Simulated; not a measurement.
# Cs on Al(111): the work function

The potential energy of an electron, averaged over planes parallel to the surface, for a clean slab of Al(111) and one with Cs on its upper face (PBE). Zero is each slab's Fermi level.

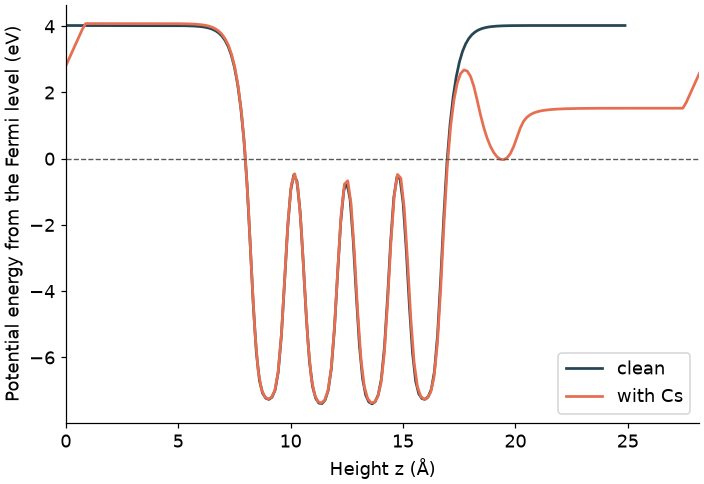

There is one Cs atom to 63.9 Å² of surface. Cs lowers the work function of the covered face from 4.02 to 1.52 eV; the bare lower face of the same slab stays at 4.08 eV. A drop means that the layer carries a dipole with its positive end outwards, of 0.88 e Å for each adsorbate. The slopes at the cell's edges are the counter-step of the dipole correction.

Unless a measurement is named, the values are calculated.

What the underlying runs cost (relaxation of atoms, PBE, cutoff 420 eV), all on 2 threads of Arm Neoverse V1, shared host:

| formula | atoms | k-mesh | wall time |
| --- | --- | --- | --- |
| Al | 4 | 12×12×1 | 5.6 s |
| CsAl36 | 37 | 4×4×1 | 2.1 min |
